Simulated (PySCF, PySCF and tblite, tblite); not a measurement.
**C₆H₆FNO₂: a path driven as rotation about a bond, and NMR exchange**

Aim: the barrier and rate of rotation about a bond in C₆H₆FNO₂ (`O=CC(=O)NC[C@H]1C=C1F`), and what it does to NMR lines.

Computed with tblite 0.8.0 (tight binding) and PySCF 2.14.0 (DFT, with response routines of our own); each step states its level. Atoms count from 0 throughout.

## Step 1: The molecule as given

16 atoms, charge 0, multiplicity 1; geometry from: force field or distance geometry start.

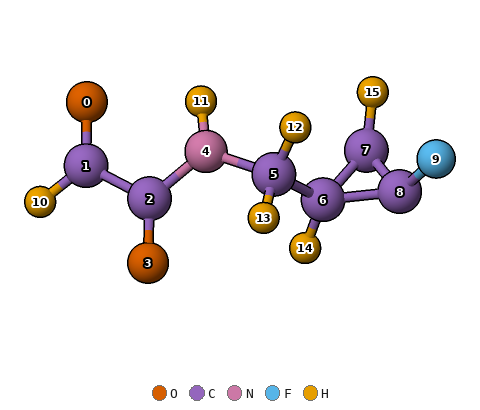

The starting geometry (oxygen orange, carbon purple, nitrogen pink, fluorine blue, hydrogen amber), atoms numbered.

## Step 2: GFN2-xTB relaxation, start minimum

What the job is given:

```
{"job": {"xc": "GFN2-xTB", "basis": "xTB", "kind": "relax"}, "charge": 0, "multiplicity": 1}
O      3.069800    -0.964200     1.024800
C      3.024400    -0.457700    -0.100000
C      1.788000     0.234600    -0.589300
O      1.756800     0.694400    -1.735600
N      0.756800     0.280200     0.333100
C     -0.547900     0.825100     0.015900
C     -1.412900    -0.233300    -0.561200
C     -2.140600    -1.148700     0.272000
C     -2.834800    -0.204100    -0.357200
F     -3.549700     0.670000     0.385200
H      3.861500    -0.475800    -0.808900
H      0.903500    -0.215000     1.203600
H     -0.949100     1.242400     0.960300
H     -0.427900     1.645500    -0.701900
H     -1.082300    -0.582500    -1.520900
H     -2.223100    -1.301900     1.346100
```

Launch:

```
> OMP_NUM_THREADS=1 python ens_run.py task.json out
```

One launch serves the whole session.

What it wrote:

```text
step      E/eV     max force
  0    -857.13818    3.632
  1    -857.36571    3.310
  2    -857.61845    1.700
  3    -857.81170    2.668
  4    -858.05771    1.980
  5    -858.27323    1.421
  6    -858.45313    1.380
  7    -858.59705    1.035
  8    -858.71797    1.062
  9    -858.79001    0.770
 10    -858.83028    0.669
 11    -858.85282    0.510
 12    -858.86519    0.859
 13    -858.88371    0.401
 14    -858.89604    0.321
 15    -858.91050    0.432
 16    -858.92391    0.370
 17    -858.93475    0.264
 18    -858.94235    0.253
 19    -858.94835    0.231
 20    -858.95316    0.187
 21    -858.95732    0.175
 22    -858.96018    0.105
 23    -858.96159    0.088
 24    -858.96224    0.052
 25    -858.96262    0.047
 26    -858.96284    0.031
 27    -858.96298    0.026
 28    -858.96307    0.026
 29    -858.96319    0.031
 30    -858.96335    0.033
 31    -858.96354    0.039
 32    -858.96372    0.036
 33    -858.96388    0.035
 34    -858.96406    0.038
 35    -858.96428    0.040
 36    -858.96455    0.041
 37    -858.96487    0.050
 38    -858.96523    0.060
 39    -858.96561    0.054
 40    -858.96597    0.046
 41    -858.96628    0.042
 42    -858.96652    0.032
 43    -858.96669    0.038
 44    -858.96683    0.036
 45    -858.96701    0.034
 46    -858.96726    0.038
 47    -858.96759    0.049
 48    -858.96795    0.045
 49    -858.96830    0.043
 50    -858.96867    0.050
 51    -858.96903    0.063
 52    -858.96932    0.055
 53    -858.96954    0.033
 54    -858.96972    0.040
 55    -858.96986    0.031
 56    -858.96999    0.032
 57    -858.97013    0.027
 58    -858.97027    0.023
 59    -858.97038    0.024
 60    -858.97048    0.028
 61    -858.97058    0.024
 62    -858.97069    0.020
 63    -858.97079    0.021
 64    -858.97087    0.029
 65    -858.97094    0.032
 66    -858.97101    0.029
 67    -858.97108    0.036
 68    -858.97114    0.022
 69    -858.97117    0.021
 70    -858.97121    0.020
 71    -858.97126    0.022
 72    -858.97132    0.023
 73    -858.97140    0.025
 74    -858.97151    0.039
 75    -858.97166    0.051
 76    -858.97188    0.050
 77    -858.97214    0.045
 78    -858.97234    0.045
 79    -858.97251    0.033
 80    -858.97271    0.045
 81    -858.97295    0.043
 82    -858.97311    0.036
 83    -858.97322    0.021
 84    -858.97327    0.028
 85    -858.97331    0.031
 86    -858.97336    0.019
 87    -858.97341    0.017
 88    -858.97344    0.014
 89    -858.97348    0.015
 90    -858.97352    0.019
 91    -858.97358    0.017
 92    -858.97365    0.018
 93    -858.97373    0.020
 94    -858.97382    0.019
 95    -858.97388    0.020
 96    -858.97394    0.021
 97    -858.97401    0.022
 98    -858.97409    0.025
 99    -858.97418    0.020
100    -858.97425    0.017
101    -858.97430    0.014
102    -858.97433    0.015
103    -858.97436    0.014
104    -858.97439    0.014
105    -858.97441    0.014
106    -858.97442    0.011
107    -858.97444    0.010
108    -858.97446    0.011
109    -858.97448    0.011
110    -858.97449    0.007
111    -858.97450    0.007
112    -858.97450    0.006
113    -858.97451    0.008
114    -858.97452    0.009
115    -858.97453    0.010
116    -858.97454    0.008
117    -858.97455    0.007
118    -858.97456    0.006
119    -858.97456    0.005
120    -858.97457    0.004
121    -858.97457    0.004
122    -858.97457    0.003
123    -858.97457    0.003
```

Hardware: 1 thread of Arm Neoverse V1, shared host.

Gain 1.836 eV; displacement 0.35 Å root mean square.

## Step 3: Relaxed scan, rotation

What the job is given:

```
{"job": {"xc": "GFN2-xTB", "basis": "xTB", "coordinate": [["t", [1, 2, 4, 5], 0.25], ["t", [1, 2, 4, 11], 0.25], ["t", [3, 2, 4, 5], 0.25], ["t", [3, 2, 4, 11], 0.25]], "kind": "drive"}, "charge": 0, "multiplicity": 1}
O      3.015584    -1.218160     0.845001
C      3.077780    -0.471962    -0.093796
C      1.904223     0.371988    -0.574423
O      1.985038     1.093714    -1.547145
N      0.821392     0.219992     0.205610
C     -0.454129     0.842952    -0.055017
C     -1.502155    -0.196494    -0.418368
C     -2.251763    -0.948360     0.681634
C     -2.910537    -0.047329     0.025843
F     -4.021463     0.618889    -0.188706
H      3.991098    -0.336693    -0.695703
H      0.888519    -0.448418     0.962207
H     -0.772971     1.402843     0.830508
H     -0.296997     1.536180    -0.886101
H     -1.285668    -0.709047    -1.352373
H     -2.195551    -1.701151     1.426886
```

What it wrote:

```text
point  coordinate     E/eV
  0     14.500     -858.92115
  1     28.700     -858.76927
  2     43.200     -858.54264
  3     58.300     -858.29379
  4     73.900     -858.07030
  5     89.900     -857.93756
  6    106.200     -857.95569
  7    122.100     -858.09967
  8    137.100     -858.39309
  9    151.600     -858.56664
 10    165.900     -858.65282
 11    180.400     -858.67245
```

Hardware: 1 thread of Arm Neoverse V1, shared host.

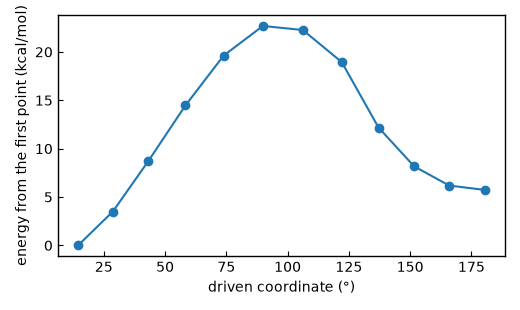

Energy along the scan.

## Step 4: Nudged elastic band, leg 1

The job, as its differences from that of step 3:

```diff
@@ -1,2 +1,2 @@
-{"job": {"xc": "GFN2-xTB", "basis": "xTB", "coordinate": [["t", [1, 2, 4, 5], 0.25], ["t", [1, 2, 4, 11], 0.25], ["t", [3, 2, 4, 5], 0.25], ["t", [3, 2, 4, 11], 0.25]], "kind": "drive"}, "charge": 0, "multiplicity": 1}
+{"job": {"xc": "GFN2-xTB", "basis": "xTB", "kind": "neb"}, "charge": 0, "multiplicity": 1}
 O      3.015584    -1.218160     0.845001
```

What it wrote:

```text
image   E - E0 / eV
  0       0.0000
  1       0.3126
  2       1.0469
  3       0.3408
  4       0.2752
  5       0.1685
  6       0.1231
```

Hardware: 1 thread of Arm Neoverse V1, shared host.

The run did not converge, so its numbers are no properties of the molecule.

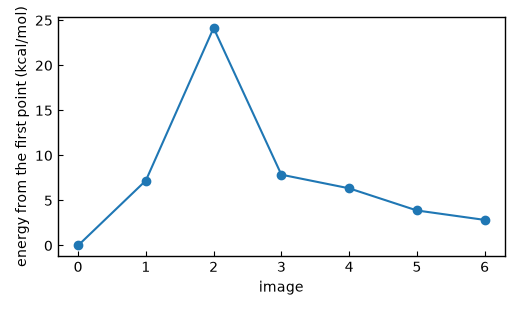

Energy along the band.

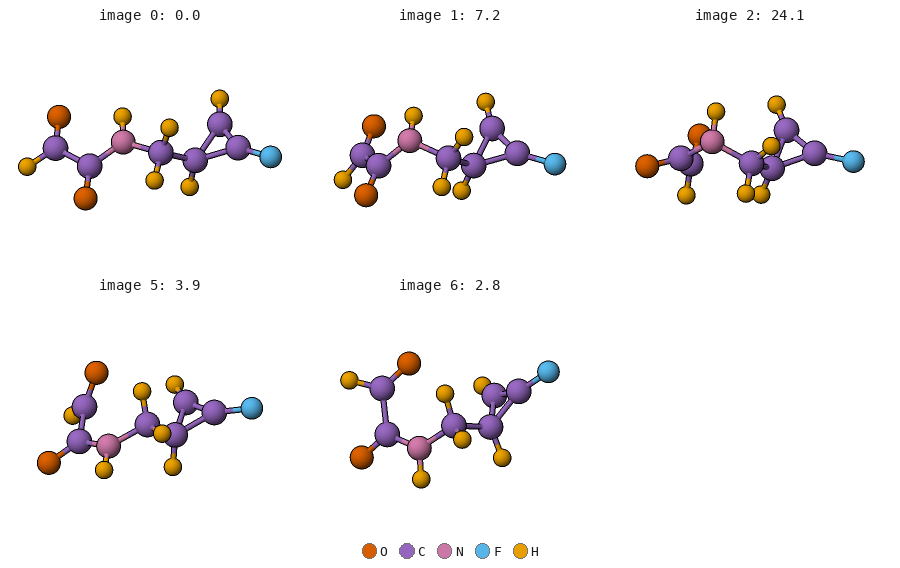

Images along the band, with energies in kcal/mol.

## Step 5: Saddle search, leg 1

What the job is given:

```
{"job": {"xc": "GFN2-xTB", "basis": "xTB", "kind": "saddle"}, "charge": 0, "multiplicity": 1}
O      1.687028    -1.721701     0.429717
C      1.885984    -0.866386    -0.387813
C      1.975933     0.626449    -0.063160
O      2.944924     1.266886    -0.345776
N      0.860629     1.171249     0.626156
C     -0.422534     1.160127    -0.069626
C     -0.979738    -0.221741    -0.376236
C     -1.551999    -1.082826     0.750529
C     -2.394778    -0.563168    -0.083468
F     -3.628089    -0.389250    -0.500336
H      2.046124    -1.098272    -1.458628
H      0.781492     0.690258     1.521309
H     -1.118260     1.708832     0.570285
H     -0.288872     1.724733    -0.996745
H     -0.481383    -0.720367    -1.208032
H     -1.316462    -1.684824     1.591826
```

What it wrote:

```text
step      E/eV     max force
  0    -857.93756   0.1238
  1    -857.92859   0.1918
  2    -857.92640   0.3324
  3    -857.92713   0.1115
  4    -857.92751   0.1136
  5    -857.92883   0.0614
  6    -857.92984   0.0441
  7    -857.92999   0.0114
  8    -857.93001   0.0037
lowest wavenumbers (cm-1): -220.4 46.3 58.5 103.9 119.8 169.8
```

Hardware: 1 thread of Arm Neoverse V1, shared host.

Point group C1; 1 imaginary mode, 220i cm⁻¹, carried by O3, H11, N4. It was not shown to link both ends.

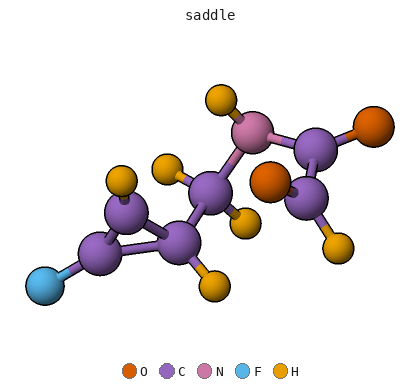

The saddle point.

## Step 6: Saddle search, leg 1

What the job is given:

```
{"job": {"xc": "GFN2-xTB", "basis": "xTB", "kind": "saddle"}, "charge": 0, "multiplicity": 1}
O      1.534415    -1.739118     0.457028
C      1.749418    -0.907259    -0.380609
C      1.934873     0.579146    -0.052069
O      2.983885     1.111925    -0.269812
N      0.848935     1.245029     0.567570
C     -0.435527     1.204611    -0.127614
C     -0.979323    -0.185806    -0.424343
C     -1.362770    -1.115951     0.727311
C     -2.329195    -0.604826     0.035415
F     -3.612736    -0.471606    -0.208308
H      1.914630    -1.166884    -1.443823
H      0.756248     0.901754     1.519784
H     -1.137153     1.756319     0.501914
H     -0.305732     1.760134    -1.060675
H     -0.580248    -0.628016    -1.337155
H     -0.979721    -1.739452     1.495387
```

What it wrote:

```text
step      E/eV     max force
  0    -857.92764   0.0186
  1    -857.92959   0.0902
  2    -857.92891   0.0250
  3    -857.92970   0.0356
  4    -857.92996   0.0242
  5    -857.93001   0.0032
lowest wavenumbers (cm-1): -220.4 46.4 58.2 103.9 119.8 169.8
```

Hardware: 1 thread of Arm Neoverse V1, shared host.

Point group C1; 1 imaginary mode, 220i cm⁻¹, carried by O3, H11, N4. It was not shown to link both ends.

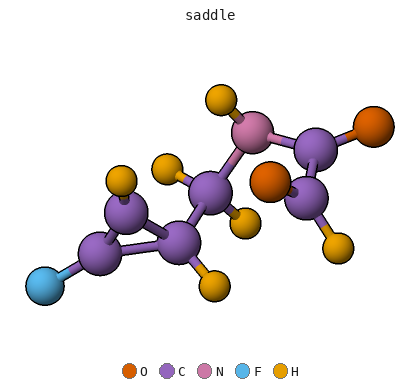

The saddle point.

## Step 7: Saddle search, other pyramid

What the job is given:

```
{"job": {"xc": "GFN2-xTB", "basis": "xTB", "kind": "saddle"}, "charge": 0, "multiplicity": 1}
O      1.560364    -1.761226     0.415799
C      1.802907    -0.882291    -0.363540
C      1.948887     0.589326     0.039873
O      2.990066     1.158853    -0.107533
N      0.812549     1.203350     0.625026
C      0.994512     1.789270     1.951276
C      1.986859     2.942326     2.028318
C      1.738333     4.209526     1.208024
C      1.560041     4.290127     2.487052
F      1.235362     4.985873     3.552669
H      1.998575    -1.078689    -1.435755
H      0.448300     1.899608    -0.020719
H      0.003962     2.127394     2.265080
H      1.305557     0.981092     2.618093
H      3.016760     2.632646     2.202743
H      1.768536     4.628449     0.233788
```

What it wrote:

```text
step      E/eV     max force
  0    -857.87643   0.6996
  1    -857.91235   0.1997
  2    -857.92000   0.1784
  3    -857.92396   0.1502
  4    -857.92544   0.4284
  5    -857.92670   0.0740
  6    -857.93012   0.0460
  7    -857.93197   0.2398
  8    -857.93131   0.0417
  9    -857.93255   0.0884
 10    -857.93205   0.0197
 11    -857.93361   0.0199
 12    -857.93499   0.0250
 13    -857.93645   0.0196
 14    -857.93796   0.0472
 15    -857.93712   0.0181
 16    -857.93803   0.0185
 17    -857.93936   0.0224
 18    -857.94072   0.0222
 19    -857.94203   0.0175
 20    -857.94356   0.0232
 21    -857.94470   0.0203
 22    -857.94598   0.0595
 23    -857.94519   0.0162
 24    -857.94579   0.0249
 25    -857.94637   0.0424
 26    -857.94685   0.0081
 27    -857.94727   0.0238
 28    -857.94705   0.0032
lowest wavenumbers (cm-1): -187.5 31.2 56.2 85.1 107.5 148.4
```

Point group C1; 1 imaginary mode, 188i cm⁻¹, carried by O3, N4, H11, C1. It was not shown to link both ends.

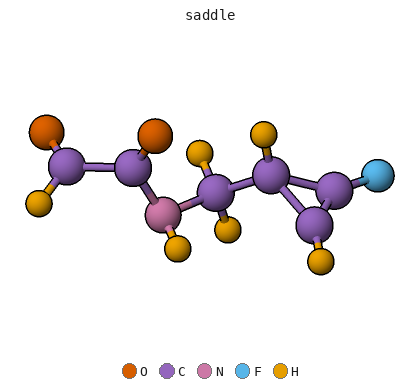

The saddle point.

## Step 8: Shieldings, start: PBE0/pcSseg-1 in dimethylsulfoxide

What the job is given:

```
{"job": {"kind": "nmr", "xc": "PBE0", "basis": "pcSseg-1", "solvent": "dimethylsulfoxide", "pop": false}, "charge": 0, "multiplicity": 1}
O      3.015584    -1.218160     0.845001
C      3.077780    -0.471962    -0.093796
C      1.904223     0.371988    -0.574423
O      1.985038     1.093714    -1.547145
N      0.821392     0.219992     0.205610
C     -0.454129     0.842952    -0.055017
C     -1.502155    -0.196494    -0.418368
C     -2.251763    -0.948360     0.681634
C     -2.910537    -0.047329     0.025843
F     -4.021463     0.618889    -0.188706
H      3.991098    -0.336693    -0.695703
H      0.888519    -0.448418     0.962207
H     -0.772971     1.402843     0.830508
H     -0.296997     1.536180    -0.886101
H     -1.285668    -0.709047    -1.352373
H     -2.195551    -1.701151     1.426886
```

What it wrote:

```text
coarse grid: 14560 points
cycle   1  E = -536.2437974753  dE =  2.002e+00  |g| = 1.101e+00  |ddm| = 3.759e+00
cycle   2  E = -535.5644754396  dE =  6.793e-01  |g| = 2.188e+00  |ddm| = 2.488e+00
cycle   3  E = -536.4658788662  dE = -9.014e-01  |g| = 1.788e-01  |ddm| = 1.832e+00
cycle   4  E = -536.4699940047  dE = -4.115e-03  |g| = 1.130e-01  |ddm| = 1.907e-01
cycle   5  E = -536.4722678316  dE = -2.274e-03  |g| = 3.168e-02  |ddm| = 8.546e-02
cycle   6  E = -536.4724615214  dE = -1.937e-04  |g| = 1.065e-02  |ddm| = 2.940e-02
cycle   7  E = -536.4724793035  dE = -1.778e-05  |g| = 3.232e-03  |ddm| = 8.157e-03
cycle   8  E = -536.4724811702  dE = -1.867e-06  |g| = 8.518e-04  |ddm| = 2.810e-03
final grid: 144496 points
cycle   9  E = -536.5571162431  dE = -2.352e-05  |g| = 1.392e-02  |ddm| = 3.012e-02
cycle  10  E = -536.5570150151  dE =  1.012e-04  |g| = 2.726e-02  |ddm| = 2.763e-02
cycle  11  E = -536.5571532341  dE = -1.382e-04  |g| = 1.688e-03  |ddm| = 1.863e-02
cycle  12  E = -536.5571538526  dE = -6.185e-07  |g| = 3.920e-04  |ddm| = 1.538e-03
cycle  13  E = -536.5571538735  dE = -2.082e-08  |g| = 1.714e-04  |ddm| = 3.715e-04
cycle  14  E = -536.5571538779  dE = -4.444e-09  |g| = 6.301e-05  |ddm| = 1.537e-04
cycle  15  E = -536.5571538786  dE = -7.334e-10  |g| = 1.271e-05  |ddm| = 4.962e-05
converged SCF energy = -536.5571538786

GIAO shielding tensors (ppm)
atom      isotropic    diamagn.    paramagn.     s11        s22        s33       span
  0 O     -325.833     404.882    -730.715   -920.202   -437.866    380.570   1300.772
  1 C      -15.274     244.301    -259.574   -100.687    -26.662     81.529    182.216
  2 C       25.425     248.864    -223.439    -67.066     50.435     92.906    159.972
  3 O       -9.769     403.858    -413.627   -233.094   -166.827    370.614    603.708
  4 N      133.936     333.043    -199.107     20.634    182.698    198.478    177.844
  5 C      137.862     245.845    -107.983    109.552    138.929    165.105     55.553
  6 C      150.694     239.151     -88.457    112.835    134.259    204.989     92.154
  7 C      103.652     254.358    -150.706     14.972    123.021    172.962    157.989
  8 C       23.957     263.717    -239.760   -107.367     63.302    115.935    223.303
  9 F      314.920     470.021    -155.102    170.368    270.997    503.394    333.026
 10 H       22.195      23.903      -1.708     20.878     21.859     23.847      2.970
 11 H       24.513      36.408     -11.895     17.647     26.221     29.671     12.023
 12 H       29.148      30.801      -1.653     23.894     29.004     34.547     10.653
 13 H       27.043      31.464      -4.421     22.330     28.116     30.681      8.351
 14 H       29.155      29.998      -0.843     23.198     28.547     35.720     12.523
 15 H       26.009      31.368      -5.359     23.290     24.725     30.013      6.723
```

It took 30 s on 1 thread of Arm Neoverse V1, shared host; peak memory 0.98 GiB.

This run: HOMO -7.20 eV, LUMO -2.17 eV; dipole 2.93 D.

## Step 9: Shieldings, saddle of leg 1: PBE0/pcSseg-1 in dimethylsulfoxide

What the job is given:

```
{"job": {"kind": "nmr", "xc": "PBE0", "basis": "pcSseg-1", "solvent": "dimethylsulfoxide", "pop": false}, "charge": 0, "multiplicity": 1}
O      1.560364    -1.761226     0.415799
C      1.802907    -0.882291    -0.363540
C      1.948887     0.589326     0.039873
O      2.990066     1.158853    -0.107533
N      0.812549     1.203350     0.625026
C     -0.419522     1.184858    -0.160475
C     -0.988509    -0.196961    -0.455525
C     -1.396121    -1.109615     0.702646
C     -2.348710    -0.579141     0.005960
F     -3.628709    -0.407796    -0.233333
H      1.998575    -1.078689    -1.435755
H      0.652828     0.790220     1.540588
H     -1.143447     1.773156     0.408584
H     -0.211193     1.712392    -1.094741
H     -0.596045    -0.655860    -1.362391
H     -1.033921    -1.740575     1.474815
```

What it wrote:

```text
coarse grid: 14560 points
cycle   1  E = -536.1886324927  dE =  1.963e+00  |g| = 1.108e+00  |ddm| = 3.773e+00
cycle   2  E = -535.4969238115  dE =  6.917e-01  |g| = 2.225e+00  |ddm| = 2.108e+00
cycle   3  E = -536.4172302590  dE = -9.203e-01  |g| = 1.665e-01  |ddm| = 1.528e+00
cycle   4  E = -536.4210894192  dE = -3.859e-03  |g| = 9.986e-02  |ddm| = 1.890e-01
cycle   5  E = -536.4229042727  dE = -1.815e-03  |g| = 2.408e-02  |ddm| = 7.931e-02
cycle   6  E = -536.4230243533  dE = -1.201e-04  |g| = 8.801e-03  |ddm| = 2.258e-02
cycle   7  E = -536.4230381966  dE = -1.384e-05  |g| = 2.830e-03  |ddm| = 6.930e-03
cycle   8  E = -536.4230396148  dE = -1.418e-06  |g| = 8.215e-04  |ddm| = 2.356e-03
final grid: 144496 points
cycle   9  E = -536.5092202922  dE = -2.914e-05  |g| = 1.509e-02  |ddm| = 3.687e-02
cycle  10  E = -536.5091084466  dE =  1.118e-04  |g| = 2.905e-02  |ddm| = 2.750e-02
cycle  11  E = -536.5092628834  dE = -1.544e-04  |g| = 1.966e-03  |ddm| = 1.794e-02
cycle  12  E = -536.5092637310  dE = -8.477e-07  |g| = 3.895e-04  |ddm| = 1.733e-03
cycle  13  E = -536.5092637526  dE = -2.152e-08  |g| = 1.631e-04  |ddm| = 3.898e-04
cycle  14  E = -536.5092637564  dE = -3.870e-09  |g| = 3.088e-05  |ddm| = 1.303e-04
cycle  15  E = -536.5092637566  dE = -1.598e-10  |g| = 1.468e-05  |ddm| = 3.432e-05
converged SCF energy = -536.5092637566

GIAO shielding tensors (ppm)
atom      isotropic    diamagn.    paramagn.     s11        s22        s33       span
  0 O     -323.393     401.712    -725.105   -931.185   -422.387    383.395   1314.581
  1 C      -18.294     251.479    -269.773   -104.860    -40.768     90.747    195.607
  2 C      -10.269     250.276    -260.545   -105.231     -5.506     79.929    185.160
  3 O     -249.479     396.332    -645.811   -676.926   -415.293    343.782   1020.708
  4 N      184.622     327.065    -142.443    130.949    188.935    233.981    103.032
  5 C      134.330     244.752    -110.422    112.696    136.140    154.155     41.460
  6 C      145.797     246.656    -100.859    108.470    131.167    197.755     89.284
  7 C      106.841     254.873    -148.032     21.946    128.725    169.852    147.906
  8 C       24.298     261.733    -237.435   -104.276     58.174    118.997    223.273
  9 F      312.255     470.597    -158.342    175.798    277.116    483.851    308.053
 10 H       21.716      27.841      -6.125     19.354     21.653     24.141      4.786
 11 H       28.395      33.569      -5.173     22.749     25.966     36.471     13.722
 12 H       28.813      30.020      -1.206     22.666     29.641     34.133     11.467
 13 H       28.355      29.892      -1.537     23.340     28.595     33.129      9.789
 14 H       29.330      31.265      -1.936     24.457     27.692     35.840     11.383
 15 H       26.235      32.168      -5.934     24.004     24.588     30.113      6.109
```

Wall time 38 s (1 thread of Arm Neoverse V1, shared host); peak memory 1.1 GiB.

Key values: HOMO -6.92 eV, LUMO -2.04 eV; dipole 2.43 D.

[end of part 1 of 2]
